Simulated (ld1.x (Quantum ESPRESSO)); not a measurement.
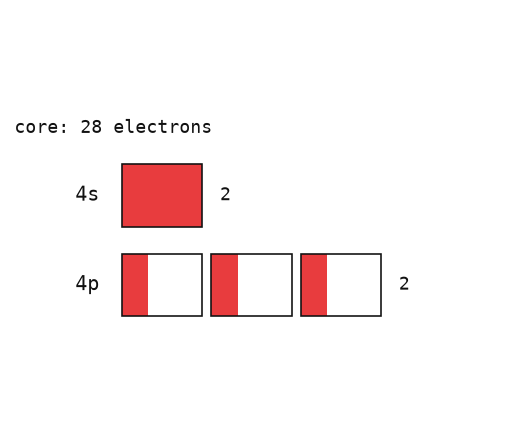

The valence shells of the reference configuration: a box for each of the 2l + 1 orbitals, shaded by the share of the shell that is filled, with the electron count at the right.

Run report: Se, pseudopotential generation (part 1 of 2)

Selenium (Se, Z = 34), core [Ar] 3d10, reference valence 4s2 4p2 (an ion of charge +2), valence charge 6. Computed at this level: RRKJ potential, BLYP, scalar-relativistic, made with ld1.x (Quantum ESPRESSO) 7.5.

## The input
```
 &input
   title='Se', zed=34., rel=1, dft='BLYP', iswitch=3,
   config='[Ar] 3d10 4s2 4p2 4d-2',
   nld=3, rlderiv=1.75, eminld=-5.0, emaxld=5.0, deld=0.02
 /
 &inputp
   pseudotype=2, tm=.false., rho0=0.005, lloc=2,
   nlcc=.false.,
   file_pseudopw='Se.UPF', file_wfcaegen='ae.wfc', file_wfcncgen='nc.wfc', file_beta='beta', file_chi='chi'
 /
3
4S  1  0   2.00   0.00  1.60  1.60  0.0
4P  2  1   2.00   0.00  1.55  1.55  0.0
4D  3  2  -2.00   0.10  1.55  1.55  0.0
 &test
   configts(1)='4s2 4p2'
 /
```

## Input of the test run
```
 &input
   title='Se', zed=34., rel=1, dft='BLYP', iswitch=2,
   config='[Ar] 3d10 4s2 4p2 4d-2'
 /
 &test
   file_pseudo='Se.UPF', nconf=8,
   configts(1)='4s2 4p2',
   configts(2)='4s2 4p4',
   configts(3)='4s2 4p3',
   configts(4)='4s2 4p1',
   configts(5)='4s2 4p4.3',
   configts(6)='4s2 4p3.5',
   configts(7)='4s0 4p6',
   configts(8)='4s2 4p0'
 /
```

Hardware: 1 CPU thread, shared host.

Command:
```bash
ld1.x < Se.in > Se.out
```

## Output
```
     Program LD1 v.7.5
     --------------------------- All-electron run ----------------------------

     Se
     scalar relativistic calculation

     atomic number is 34.00
     dft =BLYP   lsd =0 sic =0 latt =0  beta=0.20 tr2=1.0E-14
     Exchange-correlation= BLYP
                           (   1   3   1   3   0   0   0)
     mesh =1211 r(mesh) =  99.34906 a.u. xmin = -7.00 dx = 0.01250
     1 Ry =  13.60569312 eV, c = 137.03599908

     n l     nl                  e(Ry)          e(Ha)          e(eV)
     1 0     1S 1( 2.00)      -921.0324      -460.5162    -12531.2847
     2 0     2S 1( 2.00)      -119.8270       -59.9135     -1630.3292
     2 1     2P 1( 6.00)      -105.6203       -52.8102     -1437.0380
     3 0     3S 1( 2.00)       -17.3375        -8.6688      -235.8892
     3 1     3P 1( 6.00)       -12.8963        -6.4481      -175.4627
     3 2     3D 1(10.00)        -5.5618        -2.7809       -75.6725
     4 0     4S 1( 2.00)        -2.7614        -1.3807       -37.5707
     4 1     4P 1( 2.00)        -1.8653        -0.9326       -25.3783

     final scf error:  2.9E-15 reached in  33 iterations

     Etot =   -4858.510144 Ry,   -2429.255072 Ha,  -66103.398053 eV

     Ekin =    4958.112419 Ry,    2479.056209 Ha,   67458.556039 eV
     Encl =  -11659.612501 Ry,   -5829.806251 Ha, -158637.109624 eV
     Eh   =    2018.195947 Ry,    1009.097973 Ha,   27458.954716 eV
     Exc  =    -175.206008 Ry,     -87.603004 Ha,   -2383.799184 eV

     normalization and overlap integrals

     s(1S/1S) =  1.000000  <r> =   0.0441  <r2> =    0.0026  r(max) =   0.0287
     s(2S/2S) =  1.000000  <r> =   0.1959  <r2> =    0.0453  r(max) =   0.1651
     s(2P/2P) =  1.000000  <r> =   0.1711  <r2> =    0.0358  r(max) =   0.1318
     s(3S/3S) =  1.000000  <r> =   0.5741  <r2> =    0.3795  r(max) =   0.5021
     s(3P/3P) =  1.000000  <r> =   0.5895  <r2> =    0.4077  r(max) =   0.5021
     s(3D/3D) =  1.000000  <r> =   0.6288  <r2> =    0.4938  r(max) =   0.4544
     s(4S/4S) =  1.000000  <r> =   1.6895  <r2> =    3.2457  r(max) =   1.4713
     s(4P/4P) =  1.000000  <r> =   1.9918  <r2> =    4.5526  r(max) =   1.6882

     ------------------------ End of All-electron run ------------------------

     --------------------- Generating NC pseudopotential ---------------------

      Generating local pot.: lloc=2, matching radius rcloc =   1.5500

      Wfc   4S  rcut= 1.606  Estimated cut-off energy=       17.85 Ry
      Using 4 Bessel functions for this wfc, rho(0) = 0.005
      This function has    0 nodes for 0 < r <    1.606

      Wfc   4P  rcut= 1.566  Estimated cut-off energy=       70.27 Ry
      This function has    0 nodes for 0 < r <    1.566

     ------------------- End of pseudopotential generation -------------------

     --------------------------- All-electron run ----------------------------

     Se
     scalar relativistic calculation

     atomic number is 34.00
     dft =BLYP   lsd =0 sic =0 latt =0  beta=0.20 tr2=1.0E-14
     Exchange-correlation= BLYP
                           (   1   3   1   3   0   0   0)
     mesh =1211 r(mesh) =  99.34906 a.u. xmin = -7.00 dx = 0.01250
     1 Ry =  13.60569312 eV, c = 137.03599908

     n l     nl                  e(Ry)          e(Ha)          e(eV)
     1 0     1S 1( 2.00)      -921.0324      -460.5162    -12531.2847
     2 0     2S 1( 2.00)      -119.8270       -59.9135     -1630.3292
     2 1     2P 1( 6.00)      -105.6203       -52.8102     -1437.0380
     3 0     3S 1( 2.00)       -17.3375        -8.6688      -235.8892
     3 1     3P 1( 6.00)       -12.8963        -6.4481      -175.4627
     3 2     3D 1(10.00)        -5.5618        -2.7809       -75.6725
     4 0     4S 1( 2.00)        -2.7614        -1.3807       -37.5707
     4 1     4P 1( 2.00)        -1.8653        -0.9326       -25.3783

     final scf error:  2.9E-15 reached in  33 iterations

     Etot =   -4858.510144 Ry,   -2429.255072 Ha,  -66103.398053 eV

     Ekin =    4958.112419 Ry,    2479.056209 Ha,   67458.556039 eV
     Encl =  -11659.612501 Ry,   -5829.806251 Ha, -158637.109624 eV
     Eh   =    2018.195947 Ry,    1009.097973 Ha,   27458.954716 eV
     Exc  =    -175.206008 Ry,     -87.603004 Ha,   -2383.799184 eV

     normalization and overlap integrals

     s(1S/1S) =  1.000000  <r> =   0.0441  <r2> =    0.0026  r(max) =   0.0287
     s(2S/2S) =  1.000000  <r> =   0.1959  <r2> =    0.0453  r(max) =   0.1651
     s(2P/2P) =  1.000000  <r> =   0.1711  <r2> =    0.0358  r(max) =   0.1318
     s(3S/3S) =  1.000000  <r> =   0.5741  <r2> =    0.3795  r(max) =   0.5021
     s(3P/3P) =  1.000000  <r> =   0.5895  <r2> =    0.4077  r(max) =   0.5021
     s(3D/3D) =  1.000000  <r> =   0.6288  <r2> =    0.4938  r(max) =   0.4544
     s(4S/4S) =  1.000000  <r> =   1.6895  <r2> =    3.2457  r(max) =   1.4713
     s(4P/4P) =  1.000000  <r> =   1.9918  <r2> =    4.5526  r(max) =   1.6882

     ------------------------ End of All-electron run ------------------------

     Computing logarithmic derivative in   1.74178
     Message from routine run_pseudo:
     Warning: convergence not achieved
     Computing logarithmic derivative in   1.74178
     Computing the partial wave expansion
     R is outside the sphere for l=    0 j= 0.00
     R is outside the sphere for l=    1 j= 0.00
       no projector for channel:   2

     ---------------------- Testing the pseudopotential ----------------------

     Se
     scalar relativistic calculation

     atomic number is 34.00   valence charge is  6.00
     dft =BLYP   lsd =0 sic =0 latt =0  beta=0.20 tr2=1.0E-14
     mesh =1211 r(mesh) =  99.34906 xmin = -7.00 dx = 0.01250

     n l     nl             e AE (Ry)        e PS (Ry)    De AE-PS (Ry)
     1 0     4S   1( 2.00)       -2.76139       -2.76140        0.00001
     2 1     4P   1( 2.00)       -1.86527       -1.86528        0.00000

     eps = 2.4E-10  iter =201

     Etot =   -4858.510144 Ry,   -2429.255072 Ha,  -66103.398053 eV
     Etotps =   -16.306979 Ry,      -8.153489 Ha,    -221.867750 eV

     Ekin =       4.960517 Ry,       2.480259 Ha,      67.491275 eV
     Encl =     -25.985482 Ry,     -12.992741 Ha,    -353.550489 eV
     Ehrt =       7.801510 Ry,       3.900755 Ha,     106.144953 eV
     Ecxc =      -2.607244 Ry,      -1.303622 Ha,     -35.473359 eV
     Epseu=      -0.476281 Ry,      -0.238140 Ha,      -6.480132 eV

     ---------------------- End of pseudopotential test ----------------------
```

## Output of the test run (extracts)
```
     ---------------------- Testing the pseudopotential ----------------------

     Se
     scalar relativistic calculation

     atomic number is 34.00   valence charge is  6.00
     dft =BLYP   lsd =0 sic =0 latt =0  beta=0.20 tr2=1.0E-14
     mesh =1211 r(mesh) =  99.34906 xmin = -7.00 dx = 0.01250

     n l     nl             e AE (Ry)        e PS (Ry)    De AE-PS (Ry)
     1 0     4S   1( 2.00)       -2.76139       -2.76140        0.00001
     2 1     4P   1( 2.00)       -1.86527       -1.86528        0.00000

     eps = 3.3E-10  iter =201

     Etot =   -4858.510144 Ry,   -2429.255072 Ha,  -66103.398053 eV
     Etotps =   -16.306979 Ry,      -8.153489 Ha,    -221.867750 eV

     Ekin =       4.960517 Ry,       2.480259 Ha,      67.491275 eV
     Encl =     -25.985482 Ry,     -12.992741 Ha,    -353.550489 eV
     Ehrt =       7.801510 Ry,       3.900755 Ha,     106.144953 eV
     Ecxc =      -2.607244 Ry,      -1.303622 Ha,     -35.473359 eV
     Epseu=      -0.476281 Ry,      -0.238140 Ha,      -6.480132 eV

     ---------------------- End of pseudopotential test ----------------------

     ---------------------- Testing the pseudopotential ----------------------

     Se
     scalar relativistic calculation

     atomic number is 34.00   valence charge is  6.00
     dft =BLYP   lsd =0 sic =0 latt =0  beta=0.20 tr2=1.0E-14
     mesh =1211 r(mesh) =  99.34906 xmin = -7.00 dx = 0.01250

     n l     nl             e AE (Ry)        e PS (Ry)    De AE-PS (Ry)
     1 0     4S   1( 2.00)       -1.26372       -1.26402        0.00030
     2 1     4P   1( 4.00)       -0.46810       -0.46910        0.00100

     eps = 4.5E-11  iter =201

     Etot =   -4860.784263 Ry,   -2430.392131 Ha,  -66134.339017 eV
     Etotps =   -18.583298 Ry,      -9.291649 Ha,    -252.838655 eV
     dEtot_ae =      -2.274119 Ry
     dEtot_ps =      -2.276320 Ry,   Delta E=       0.002201 Ry

     Ekin =       6.264976 Ry,       3.132488 Ha,      85.239348 eV
     Encl =     -35.766978 Ry,     -17.883489 Ha,    -486.634526 eV
     Ehrt =      15.282464 Ry,       7.641232 Ha,     207.928522 eV
     Ecxc =      -3.810844 Ry,      -1.905422 Ha,     -51.849173 eV
     Epseu=      -0.552917 Ry,      -0.276459 Ha,      -7.522826 eV

     ---------------------- End of pseudopotential test ----------------------

     ---------------------- Testing the pseudopotential ----------------------

     Se
     scalar relativistic calculation

     atomic number is 34.00   valence charge is  6.00
     dft =BLYP   lsd =0 sic =0 latt =0  beta=0.20 tr2=1.0E-14
     mesh =1211 r(mesh) =  99.34906 xmin = -7.00 dx = 0.01250

     n l     nl             e AE (Ry)        e PS (Ry)    De AE-PS (Ry)
     1 0     4S   1( 2.00)       -1.96697       -1.96779        0.00082
     2 1     4P   1( 3.00)       -1.12265       -1.12377        0.00112

     eps = 3.6E-10  iter =201

     Etot =   -4859.997473 Ry,   -2429.998737 Ha,  -66123.634200 eV
     Etotps =   -17.795269 Ry,      -8.897635 Ha,    -242.116973 eV
     dEtot_ae =      -1.487329 Ry
     dEtot_ps =      -1.488290 Ry,   Delta E=       0.000961 Ry

     Ekin =       5.770084 Ry,       2.885042 Ha,      78.505988 eV
     Encl =     -31.212814 Ry,     -15.606407 Ha,    -424.671972 eV
     Ehrt =      11.425620 Ry,       5.712810 Ha,     155.453486 eV
     Ecxc =      -3.248892 Ry,      -1.624446 Ha,     -44.203434 eV
     Epseu=      -0.529267 Ry,      -0.264633 Ha,      -7.201041 eV

     ---------------------- End of pseudopotential test ----------------------

     ---------------------- Testing the pseudopotential ----------------------

     Se
     scalar relativistic calculation

     atomic number is 34.00   valence charge is  6.00
     dft =BLYP   lsd =0 sic =0 latt =0  beta=0.20 tr2=1.0E-14
     mesh =1211 r(mesh) =  99.34906 xmin = -7.00 dx = 0.01250

     n l     nl             e AE (Ry)        e PS (Ry)    De AE-PS (Ry)
     1 0     4S   1( 2.00)       -3.62590       -3.62133       -0.00457
     2 1     4P   1( 1.00)       -2.67695       -2.67239       -0.00456

     eps = 5.5E-10  iter =201

     Etot =   -4856.244555 Ry,   -2428.122277 Ha,  -66072.573142 eV
     Etotps =   -14.042866 Ry,      -7.021433 Ha,    -191.062929 eV
     dEtot_ae =       2.265589 Ry
     dEtot_ps =       2.264113 Ry,   Delta E=       0.001477 Ry

     Ekin =       3.837332 Ry,       1.918666 Ha,      52.209559 eV
     Encl =     -20.245418 Ry,     -10.122709 Ha,    -275.452950 eV
     Ehrt =       4.675700 Ry,       2.337850 Ha,      63.616133 eV
     Ecxc =      -1.924945 Ry,      -0.962473 Ha,     -26.190217 eV
     Epseu=      -0.385534 Ry,      -0.192767 Ha,      -5.245454 eV

     ---------------------- End of pseudopotential test ----------------------

     ---------------------- Testing the pseudopotential ----------------------

     Se
     scalar relativistic calculation

     atomic number is 34.00   valence charge is  6.00
     dft =BLYP   lsd =0 sic =0 latt =0  beta=0.20 tr2=1.0E-14
     mesh =1211 r(mesh) =  99.34906 xmin = -7.00 dx = 0.01250

     n l     nl             e AE (Ry)        e PS (Ry)    De AE-PS (Ry)
     1 0     4S   1( 2.00)       -1.07610       -1.07613        0.00003
     2 1     4P   1( 4.30)       -0.29380       -0.29465        0.00085

     eps = 2.3E-10  iter =201

     Etot =   -4860.898231 Ry,   -2430.449116 Ha,  -66135.889637 eV
     Etotps =   -18.697564 Ry,      -9.348782 Ha,    -254.393321 eV
     dEtot_ae =      -2.388087 Ry
     dEtot_ps =      -2.390585 Ry,   Delta E=       0.002498 Ry

     Ekin =       6.351761 Ry,       3.175880 Ha,      86.420106 eV
     Encl =     -36.962762 Ry,     -18.481381 Ha,    -502.903992 eV
     Ehrt =      16.424823 Ry,       8.212411 Ha,     223.471097 eV
     Ecxc =      -3.955831 Ry,      -1.977916 Ha,     -53.821828 eV
     Epseu=      -0.555555 Ry,      -0.277777 Ha,      -7.558704 eV

     ---------------------- End of pseudopotential test ----------------------

     ---------------------- Testing the pseudopotential ----------------------

     Se
     scalar relativistic calculation

     atomic number is 34.00   valence charge is  6.00
     dft =BLYP   lsd =0 sic =0 latt =0  beta=0.20 tr2=1.0E-14
     mesh =1211 r(mesh) =  99.34906 xmin = -7.00 dx = 0.01250

     n l     nl             e AE (Ry)        e PS (Ry)    De AE-PS (Ry)
     1 0     4S   1( 2.00)       -1.60204       -1.60269        0.00065
     2 1     4P   1( 3.50)       -0.78269       -0.78384        0.00115

     eps = 2.9E-10  iter =201

     Etot =   -4860.472763 Ry,   -2430.236382 Ha,  -66130.100852 eV
     Etotps =   -18.271210 Ry,      -9.135605 Ha,    -248.592476 eV
     dEtot_ae =      -1.962619 Ry
     dEtot_ps =      -1.964231 Ry,   Delta E=       0.001612 Ry

     Ekin =       6.056966 Ry,       3.028483 Ha,      82.409225 eV
     Encl =     -33.587778 Ry,     -16.793889 Ha,    -456.984994 eV
     Ehrt =      13.346617 Ry,       6.673309 Ha,     181.589981 eV
     Ecxc =      -3.542780 Ry,      -1.771390 Ha,     -48.201979 eV
     Epseu=      -0.544236 Ry,      -0.272118 Ha,      -7.404709 eV

     ---------------------- End of pseudopotential test ----------------------
```

(Continued in part 2.) Outcome of the run: generated, with a ghost state.

Timing: the calculation behind this took 2.5 s (wall time) on one thread (processor not recorded).
